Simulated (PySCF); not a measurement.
# C4H10BN: runs on many settings

Which settings matter for C4H10BN (`CB(C)N1CC1`)?

The runs use PySCF 2.14.0, with density-fitted response routines of our own; the level of theory stands in each step. All values are computed, except where a source is named. Atoms count from 0, in the outputs and in this text.

## (1) The starting structure

16 atoms, charge 0, multiplicity 1; geometry from: GFN2-xTB.

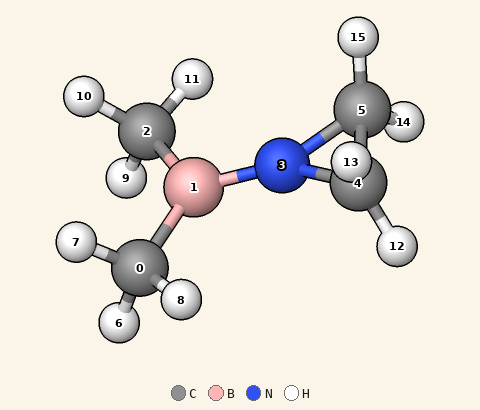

As it starts; carbon grey, boron pink, nitrogen blue, hydrogen white, atoms numbered.

## (2) Shielding tensors: OLYP/pcSseg-1

Job settings and geometry (Å):

```
{"job": {"kind": "nmr", "xc": "OLYP", "basis": "pcSseg-1", "pop": true}, "charge": 0, "multiplicity": 1}
C      1.286757    -1.491930     0.286931
B      0.644725    -0.051099     0.076558
C      1.541409     1.263399     0.048624
N     -0.709950     0.058608    -0.084527
C     -1.973558    -0.582529    -0.164456
C     -1.839072     0.893353    -0.290683
H      1.828970    -1.547215     1.228926
H      2.007607    -1.720134    -0.495985
H      0.543465    -2.286179     0.289370
H      2.101792     1.376717     0.974671
H      2.277598     1.218998    -0.751825
H      0.957835     2.170362    -0.093886
H     -2.385074    -0.997025     0.749244
H     -2.182727    -1.170153    -1.051573
H     -2.153955     1.522819     0.534444
H     -1.953420     1.350951    -1.267244
```

Level: GIAO OLYP/pcSseg-1 NMR shielding, non-relativistic, gas phase.

On the command line:

```
> OMP_NUM_THREADS=1 python probes_run.py task.json out
```

This one command runs all jobs of the session in turn.

The log of the run:

```text
coarse grid: 12696 points
cycle   1  E = -237.7815665337  dE =  5.033e-01  |g| = 6.451e-01  |ddm| = 3.417e+00
cycle   2  E = -237.6219349758  dE =  1.596e-01  |g| = 9.827e-01  |ddm| = 1.892e+00
cycle   3  E = -237.8991408657  dE = -2.772e-01  |g| = 1.057e-01  |ddm| = 1.279e+00
cycle   4  E = -237.9011143937  dE = -1.974e-03  |g| = 5.067e-02  |ddm| = 9.905e-02
cycle   5  E = -237.9016075446  dE = -4.932e-04  |g| = 1.267e-02  |ddm| = 3.854e-02
cycle   6  E = -237.9016368105  dE = -2.927e-05  |g| = 6.664e-03  |ddm| = 1.523e-02
cycle   7  E = -237.9016477607  dE = -1.095e-05  |g| = 4.180e-04  |ddm| = 5.510e-03
cycle   8  E = -237.9016477994  dE = -3.872e-08  |g| = 1.106e-04  |ddm| = 5.277e-04
final grid: 120752 points
cycle   9  E = -237.9211704125  dE = -8.272e-05  |g| = 1.159e-02  |ddm| = 4.213e-02
cycle  10  E = -237.9211325425  dE =  3.787e-05  |g| = 1.654e-02  |ddm| = 2.967e-02
cycle  11  E = -237.9212089056  dE = -7.636e-05  |g| = 9.225e-04  |ddm| = 1.688e-02
cycle  12  E = -237.9212090907  dE = -1.850e-07  |g| = 3.759e-04  |ddm| = 1.072e-03
cycle  13  E = -237.9212091226  dE = -3.193e-08  |g| = 1.499e-04  |ddm| = 4.020e-04
cycle  14  E = -237.9212091274  dE = -4.795e-09  |g| = 3.069e-05  |ddm| = 1.083e-04
cycle  15  E = -237.9212091275  dE = -1.598e-10  |g| = 1.425e-05  |ddm| = 3.489e-05
converged SCF energy = -237.9212091275

GIAO shielding tensors (ppm)
atom      isotropic    diamagn.    paramagn.     s11        s22        s33       span
  0 C      178.490     250.401     -71.911    167.779    176.971    190.720     22.941
  1 B       60.823     195.824    -135.001     28.157     43.473    110.840     82.684
  2 C      178.541     250.364     -71.823    167.804    177.068    190.750     22.947
  3 N      161.366     318.822    -157.456    104.852    126.019    253.228    148.376
  4 C      160.430     252.383     -91.953    121.419    161.179    198.693     77.274
  5 C      160.411     252.399     -91.988    121.444    161.143    198.646     77.202
  6 H       31.344      30.983       0.361     27.623     29.425     36.984      9.360
  7 H       31.341      30.977       0.365     27.647     29.392     36.986      9.339
  8 H       31.301      32.582      -1.281     26.685     30.848     36.370      9.685
  9 H       31.342      30.972       0.370     27.612     29.433     36.980      9.368
 10 H       31.342      30.968       0.375     27.646     29.395     36.987      9.341
 11 H       31.301      32.559      -1.259     26.695     30.817     36.391      9.696
 12 H       29.546      30.411      -0.865     24.420     26.546     37.671     13.251
 13 H       29.548      30.415      -0.866     24.414     26.556     37.674     13.260
 14 H       29.544      30.411      -0.866     24.409     26.552     37.672     13.263
 15 H       29.546      30.413      -0.867     24.416     26.553     37.668     13.253
```

Wall time 23 s (1 thread of Arm Neoverse V2, shared host); peak memory 0.65 GiB.

The references, computed at this level on geometries of the same kind, shield at (ppm): ¹H TMS 31.74, ¹³C TMS 183.3, ¹⁵N NH3 267.0, ¹¹B BF3·OEt2 97.4. Their shielding less the atom's gives the shift. The references are single molecules in the gas phase, so shifts against H2O, NH3, PH3, H3PO4 or CFCl3 are not on the usual liquid scales and can be off by tens of ppm. Atoms listed in one row are averaged.

```csv
atoms,environment,σ (ppm),δ (ppm)
"C4, C5",aziridine ring carbon,160.4,22.9
"C0, C2",methyl carbon bonded to B,178.5,4.8
"H12, H13, H14, H15",hydrogen on an aziridine ring carbon,29.55,2.20
"H6, H7, H8, H9, H10, H11",hydrogen on a methyl carbon bonded to B,31.33,0.41
B1,"boron bonded to 2 C, N",60.8,36.5
N3,"nitrogen bonded to 2 C, B, in a 3-membered ring",161.4,105.7
```

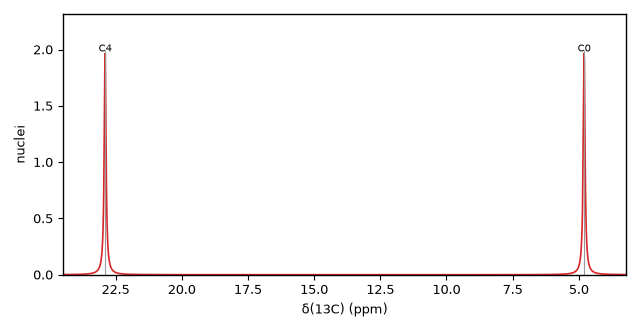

¹³C lines at the computed shifts, without couplings. Lines are broadened to a width of 0.08 ppm (Lorentzian).

Charges from the same density, by scheme (e):

```csv
atoms,Mulliken,IAO,Hirshfeld,ESP fit
"C0, C2",-0.39,-0.56,-0.18,-0.62
B1,0.35,0.26,0.16,0.46
N3,-0.43,-0.20,-0.10,-0.06
"C4, C5",-0.01,-0.18,-0.02,-0.19
```

Mulliken charges:

C0 -0.39; B1 0.35; C2 -0.39; N3 -0.43; C4 -0.01; C5 -0.01; H6 0.09; H7 0.09; H8 0.07; H9 0.09; H10 0.09; H11 0.07; H12 0.10; H13 0.10; H14 0.10; H15 0.10

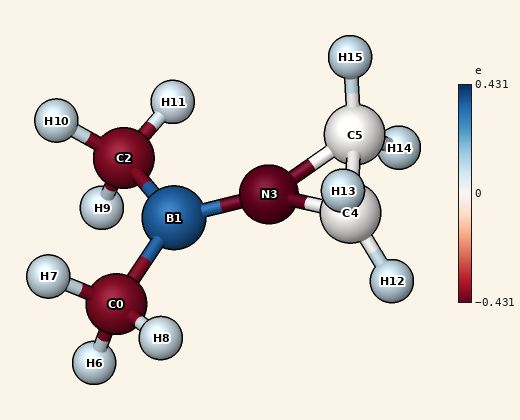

Mulliken charges, as colours on the atoms.

Mayer bond orders: C0–B1 1.02, B1–C2 1.02, B1–N3 1.29, N3–C4 0.94, C4–C5 1.03, C5–N3 0.94.

Ring of atoms N3, C4, C5: NICS(0) -38.4, NICS(1) -5.9, NICS(1)zz -19.6 ppm (means of both faces). The ring holds saturated atoms, so no π current runs round it: these values come from its σ bonds, any local π bonds and neighbouring rings, and say nothing of aromaticity.

In rings of three or four atoms NICS is ruled by the nearby σ bonds, so it says little on aromaticity.

## (3) J couplings: PW91/def2-SVPD in acetone

The job, as its differences from that of step 2:

```diff
@@ -1,2 +1,2 @@
-{"job": {"kind": "nmr", "xc": "OLYP", "basis": "pcSseg-1", "pop": true}, "charge": 0, "multiplicity": 1}
+{"job": {"kind": "j", "xc": "PW91", "basis": "def2-SVPD", "solvent": "acetone", "scf": {"aux": "def2-qzvpp-jkfit"}}, "charge": 0, "multiplicity": 1}
 C      1.286757    -1.491930     0.286931
```

Level: PW91/def2-SVPD indirect spin-spin coupling, non-relativistic, IEF-PCM acetone.

The log of the run:

```text
final grid: 120752 points
cycle   1  E = -237.6678903138  dE =  4.614e-01  |g| = 6.378e-01  |ddm| = 9.509e+00
cycle   2  E = -237.5206957126  dE =  1.472e-01  |g| = 9.540e-01  |ddm| = 2.772e+00
cycle   3  E = -237.7832555264  dE = -2.626e-01  |g| = 9.758e-02  |ddm| = 1.960e+00
cycle   4  E = -237.7847266314  dE = -1.471e-03  |g| = 5.625e-02  |ddm| = 2.505e-01
cycle   5  E = -237.7853596684  dE = -6.330e-04  |g| = 1.302e-02  |ddm| = 9.191e-02
cycle   6  E = -237.7853946799  dE = -3.501e-05  |g| = 6.119e-03  |ddm| = 2.615e-02
cycle   7  E = -237.7854039834  dE = -9.304e-06  |g| = 3.632e-04  |ddm| = 9.891e-03
cycle   8  E = -237.7854040111  dE = -2.766e-08  |g| = 1.814e-04  |ddm| = 1.768e-03
cycle   9  E = -237.7854040209  dE = -9.773e-09  |g| = 3.235e-05  |ddm| = 4.121e-04
cycle  10  E = -237.7854040211  dE = -2.925e-10  |g| = 5.425e-06  |ddm| = 9.012e-05
converged SCF energy = -237.7854040211

Indirect spin-spin couplings (Hz)
  i      j    bonds     total        FC       PSO       DSO        SD
  0 C    1 B    1    104.243   104.770    -1.120     0.244     0.349
  0 C    2 C    2     11.075    11.246    -0.168    -0.004         -
  0 C    3 N    2     -3.904    -4.015     0.124    -0.012    -0.001
  0 C    4 C    3      2.948     3.003    -0.043    -0.013         -
  0 C    5 C    3      5.868     5.995    -0.049    -0.078         -
  0 C    6 H    1    142.331   140.142     1.587     0.602         -
  0 C    7 H    1    142.195   140.004     1.589     0.602         -
  0 C    8 H    1    148.126   145.998     1.504     0.624         -
  0 C    9 H    3      0.905     0.930     0.012    -0.037         -
  0 C   10 H    3      0.821     0.848     0.014    -0.040         -
  0 C   11 H    3      6.730     6.870     0.213    -0.353         -
  0 C   12 H    4     -0.669    -0.645     0.036    -0.060         -
  0 C   13 H    4     -0.667    -0.643     0.035    -0.059         -
  0 C   14 H    4     -0.698    -0.604     0.163    -0.258         -
  0 C   15 H    4     -0.693    -0.598     0.163    -0.258         -
  1 B    2 C    1    104.371   104.899    -1.120     0.244     0.348
  1 B    3 N    1    -75.665   -77.425     2.330    -0.140    -0.430
  1 B    4 C    2      0.605     0.754    -0.162    -0.135     0.149
  1 B    5 C    2      0.600     0.748    -0.162    -0.135     0.149
  1 B    6 H    2     -6.304    -6.282    -0.067    -0.079     0.124
  1 B    7 H    2     -6.258    -6.242    -0.062    -0.079     0.125
  1 B    8 H    2     -7.472    -7.195    -0.176    -0.137     0.036
  1 B    9 H    2     -6.305    -6.281    -0.069    -0.078     0.124
  1 B   10 H    2     -6.295    -6.279    -0.064    -0.077     0.126
  1 B   11 H    2     -7.445    -7.169    -0.173    -0.140     0.036
  1 B   12 H    3      1.301     1.491     0.185    -0.391     0.017
  1 B   13 H    3      1.304     1.493     0.184    -0.390     0.017
  1 B   14 H    3      1.307     1.496     0.184    -0.390     0.017
  1 B   15 H    3      1.303     1.492     0.184    -0.390     0.017
  2 C    3 N    2     -3.865    -3.976     0.124    -0.012    -0.001
  2 C    4 C    3      5.850     5.977    -0.049    -0.078         -
  2 C    5 C    3      2.935     2.991    -0.043    -0.013         -
  2 C    6 H    3      0.891     0.916     0.012    -0.038         -
  2 C    7 H    3      0.821     0.847     0.014    -0.041         -
  2 C    8 H    3      6.712     6.852     0.213    -0.353         -
  2 C    9 H    1    142.281   140.092     1.587     0.601         -
  2 C   10 H    1    142.044   139.852     1.590     0.602         -
  2 C   11 H    1    148.249   146.122     1.504     0.623         -
  2 C   12 H    4     -0.694    -0.599     0.164    -0.258         -
  2 C   13 H    4     -0.695    -0.600     0.163    -0.258         -
  2 C   14 H    4     -0.670    -0.646     0.036    -0.060         -
  2 C   15 H    4     -0.666    -0.642     0.035    -0.059         -
  3 N    4 C    1     -2.741    -3.053     0.283    -0.093     0.122
  3 N    5 C    1     -2.697    -3.008     0.283    -0.093     0.121
  3 N    6 H    3     -2.592    -2.667    -0.017     0.081     0.011
  3 N    7 H    3     -2.541    -2.615    -0.016     0.079     0.011
  3 N    8 H    3     -3.099    -3.164     0.115    -0.080     0.030
  3 N    9 H    3     -2.592    -2.667    -0.017     0.081     0.011
  3 N   10 H    3     -2.529    -2.603    -0.016     0.079     0.010
  3 N   11 H    3     -3.059    -3.124     0.114    -0.079     0.030
  3 N   12 H    2      1.232     1.325    -0.234     0.116     0.025
  3 N   13 H    2      1.237     1.329    -0.234     0.116     0.026
  3 N   14 H    2      1.243     1.335    -0.233     0.116     0.026
  3 N   15 H    2      1.237     1.330    -0.234     0.116     0.025
  4 C    5 C    1     37.067    36.828     0.056     0.184         -
  4 C    6 H    4     -0.386    -0.308     0.135    -0.213         -
  4 C    7 H    4     -0.396    -0.320     0.133    -0.209         -
  4 C   11 H    4      0.206     0.319     0.158    -0.270         -
  4 C   12 H    1    205.992   204.809     0.287     0.896         -
  4 C   13 H    1    205.989   204.806     0.287     0.896         -
  4 C   14 H    2     -3.818    -3.849     0.409    -0.379         -
  4 C   15 H    2     -3.819    -3.849     0.410    -0.379         -
  5 C    8 H    4      0.219     0.332     0.157    -0.270         -
  5 C    9 H    4     -0.387    -0.309     0.135    -0.213         -
  5 C   10 H    4     -0.398    -0.321     0.133    -0.209         -
  5 C   12 H    2     -3.829    -3.860     0.409    -0.379         -
  5 C   13 H    2     -3.818    -3.848     0.410    -0.380         -
  5 C   14 H    1    206.030   204.846     0.288     0.895         -
  5 C   15 H    1    206.064   204.881     0.287     0.895         -
  6 H    7 H    2    -14.250   -13.971     2.252    -2.531         -
  6 H    8 H    2    -12.607   -12.285     2.238    -2.560         -
  6 H    9 H    4      0.436     0.256    -0.496     0.676         -
  6 H   11 H    4     -0.407    -0.043     0.945    -1.310         -
  6 H   12 H    5      0.458     0.577     0.308    -0.427         -
  6 H   13 H    5      0.327     0.602     0.753    -1.028         -
  6 H   14 H    5      0.856     1.080     0.567    -0.791         -
  6 H   15 H    5      0.288     0.620     0.877    -1.209         -
  7 H    8 H    2    -12.668   -12.347     2.237    -2.558         -
  7 H   10 H    4      0.436     0.263    -0.477     0.650         -
  7 H   11 H    4     -0.408    -0.041     0.951    -1.318         -
  7 H   12 H    5      0.340     0.614     0.749    -1.023         -
  7 H   13 H    5      0.474     0.589     0.296    -0.411         -
  7 H   14 H    5      0.311     0.643     0.878    -1.210         -
  7 H   15 H    5      0.870     1.094     0.564    -0.788         -
  8 H    9 H    4     -0.403    -0.038     0.946    -1.311         -
  8 H   10 H    4     -0.411    -0.045     0.950    -1.317         -
  8 H   11 H    4      1.162     1.587     1.067    -1.492         -
  8 H   12 H    5      0.220     0.068    -0.501     0.653         -
  8 H   13 H    5      0.221     0.072    -0.493     0.642         -
  8 H   14 H    5     -0.221     0.040     0.724    -0.985         -
  8 H   15 H    5     -0.219     0.043     0.729    -0.991         -
  9 H   10 H    2    -14.253   -13.974     2.251    -2.530         -
  9 H   11 H    2    -12.602   -12.280     2.238    -2.560         -
  9 H   12 H    5      0.851     1.075     0.568    -0.793         -
  9 H   13 H    5      0.288     0.620     0.876    -1.208         -
  9 H   14 H    5      0.457     0.577     0.310    -0.429         -
  9 H   15 H    5      0.325     0.601     0.752    -1.028         -
 10 H   11 H    2    -12.683   -12.363     2.237    -2.557         -
 10 H   12 H    5      0.312     0.644     0.877    -1.209         -
 10 H   13 H    5      0.871     1.094     0.562    -0.785         -
 10 H   14 H    5      0.341     0.616     0.748    -1.023         -
 10 H   15 H    5      0.475     0.589     0.296    -0.410         -
 11 H   12 H    5     -0.221     0.040     0.724    -0.985         -
 11 H   13 H    5     -0.218     0.044     0.728    -0.990         -
 11 H   14 H    5      0.215     0.065    -0.496     0.646         -
 11 H   15 H    5      0.220     0.072    -0.488     0.635         -
 12 H   13 H    2     -3.630    -2.954     2.242    -2.919         -
 12 H   14 H    3      3.376     3.458     0.396    -0.479         -
 12 H   15 H    3      0.886     1.690     2.104    -2.908         -
 13 H   14 H    3      0.898     1.702     2.105    -2.910         -
 13 H   15 H    3      3.375     3.459     0.398    -0.482         -
 14 H   15 H    2     -3.604    -2.926     2.244    -2.921         -
```

Wall time 27 s (1 thread of Arm Neoverse V2, shared host); peak memory 0.77 GiB.

The basis is not made for couplings: without tight functions at the nuclei these values are rough.

Couplings of 1 Hz or more over one to four bonds, nine at most for each number, with means over like pairs (isotopes 11B, 13C, 1H, 15N):

```csv
pair,bonds,J (Hz),Fermi contact (Hz),dihedral (°)
C4–H12,1,206.0,204.8,–
C0–H6,1,144.2,142.0,–
C0–B1,1,104.3,104.8,–
B1–N3,1,-75.7,-77.4,–
C4–C5,1,37.1,36.8,–
N3–C4,1,-2.7,-3.0,–
H6–H7,2,-13.2,-12.9,–
C0–C2,2,11.1,11.2,–
B1–H6,2,-6.7,-6.6,–
C0–N3,2,-3.9,-4.0,–
C4–H14,2,-3.8,-3.9,–
H12–H13,2,-3.6,-2.9,–
N3–H12,2,1.2,1.3,–
C0–C4,3,4.4,4.5,–
H12–H14,3,3.4,3.5,0
C0–H9,3,2.8,2.9,–
N3–H6,3,-2.7,-2.8,–
B1–H12,3,1.3,1.5,71
```

Means hide unlike values in this fixed geometry: C0–H9 from 0.8 to 6.7 Hz. They hold only if the pairs exchange fast.

The spin-dipole term was solved for some atoms only; pairs without it lack that part.

Quadrupole couplings from the field gradients of the same density:

```csv
atom,isotope,eQq/h (MHz),η
B1,11B,3.214,0.21
N3,14N,-3.084,0.34
```

Shifts (OLYP/pcSseg-1, unscaled) and these couplings together give the proton spectrum at 600 MHz below. Couplings to quadrupolar nuclei are left out.

¹H NMR δ 2.20 (s, 4H), 0.41 (s, 6H).

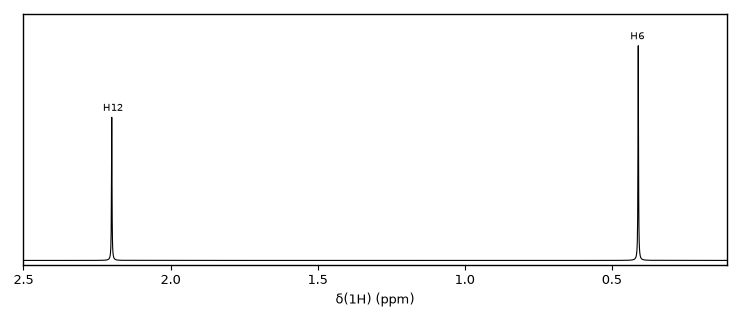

Simulated proton spectrum at 600 MHz, by exact diagonalisation of each spin system; lines 1.2 Hz wide, exchangeable protons uncoupled.

## (4) Shielding tensors: PBE/pcSseg-1

The job, as its differences from that of step 3:

```diff
@@ -1,2 +1,2 @@
-{"job": {"kind": "j", "xc": "PW91", "basis": "def2-SVPD", "solvent": "acetone", "scf": {"aux": "def2-qzvpp-jkfit"}}, "charge": 0, "multiplicity": 1}
+{"job": {"kind": "nmr", "xc": "PBE", "basis": "pcSseg-1", "pop": true}, "charge": 0, "multiplicity": 1}
 C      1.286757    -1.491930     0.286931
```

Method: GIAO PBE/pcSseg-1 NMR shielding, non-relativistic, gas phase.

The log of the run:

```text
coarse grid: 12696 points
cycle   1  E = -237.5236861962  dE =  5.166e-01  |g| = 6.774e-01  |ddm| = 3.418e+00
cycle   2  E = -237.3561574353  dE =  1.675e-01  |g| = 1.021e+00  |ddm| = 1.760e+00
cycle   3  E = -237.6487285941  dE = -2.926e-01  |g| = 1.081e-01  |ddm| = 1.196e+00
cycle   4  E = -237.6507413399  dE = -2.013e-03  |g| = 5.393e-02  |ddm| = 1.015e-01
cycle   5  E = -237.6512944141  dE = -5.531e-04  |g| = 1.357e-02  |ddm| = 3.881e-02
cycle   6  E = -237.6513276637  dE = -3.325e-05  |g| = 6.955e-03  |ddm| = 1.551e-02
cycle   7  E = -237.6513394554  dE = -1.179e-05  |g| = 3.346e-04  |ddm| = 5.462e-03
cycle   8  E = -237.6513394817  dE = -2.632e-08  |g| = 1.382e-04  |ddm| = 5.790e-04
final grid: 120752 points
cycle   9  E = -237.6949262632  dE = -3.775e-05  |g| = 1.513e-02  |ddm| = 3.519e-02
cycle  10  E = -237.6948452022  dE =  8.106e-05  |g| = 2.352e-02  |ddm| = 3.296e-02
cycle  11  E = -237.6949824489  dE = -1.372e-04  |g| = 3.331e-03  |ddm| = 2.087e-02
cycle  12  E = -237.6949847785  dE = -2.330e-06  |g| = 2.666e-04  |ddm| = 2.180e-03
cycle  13  E = -237.6949847923  dE = -1.386e-08  |g| = 9.916e-05  |ddm| = 2.648e-04
cycle  14  E = -237.6949847948  dE = -2.512e-09  |g| = 2.372e-05  |ddm| = 1.068e-04
cycle  15  E = -237.6949847949  dE = -1.133e-10  |g| = 9.468e-06  |ddm| = 2.577e-05
converged SCF energy = -237.6949847949

GIAO shielding tensors (ppm)
atom      isotropic    diamagn.    paramagn.     s11        s22        s33       span
  0 C      177.595     251.852     -74.257    166.128    176.311    190.346     24.218
  1 B       56.502     195.124    -138.621     21.754     38.090    109.663     87.909
  2 C      177.652     251.816     -74.164    166.150    176.427    190.379     24.229
  3 N      155.694     318.565    -162.871     97.587    119.329    250.166    152.579
  4 C      159.547     253.120     -93.573    119.315    160.606    198.721     79.406
  5 C      159.525     253.135     -93.611    119.340    160.569    198.666     79.326
  6 H       31.245      30.987       0.258     27.454     29.283     36.999      9.545
  7 H       31.242      30.979       0.263     27.478     29.247     37.002      9.525
  8 H       31.234      32.650      -1.416     26.588     30.767     36.347      9.759
  9 H       31.243      30.976       0.267     27.443     29.291     36.996      9.553
 10 H       31.244      30.971       0.273     27.477     29.250     37.004      9.528
 11 H       31.234      32.626      -1.392     26.597     30.735     36.369      9.772
 12 H       29.445      30.309      -0.864     24.295     26.350     37.689     13.394
 13 H       29.447      30.312      -0.865     24.288     26.361     37.692     13.404
 14 H       29.443      30.308      -0.865     24.284     26.356     37.690     13.406
 15 H       29.444      30.311      -0.866     24.290     26.357     37.686     13.396
```

Wall time 23 s (1 thread of Arm Neoverse V2, shared host); peak memory 0.63 GiB.

This run: δ C4 23.1, C0 5.0, B1 37.7, N3 111.6, H12 2.20, H6 0.40 ppm (means over like atoms).

(Continued in part 2 of 2.)
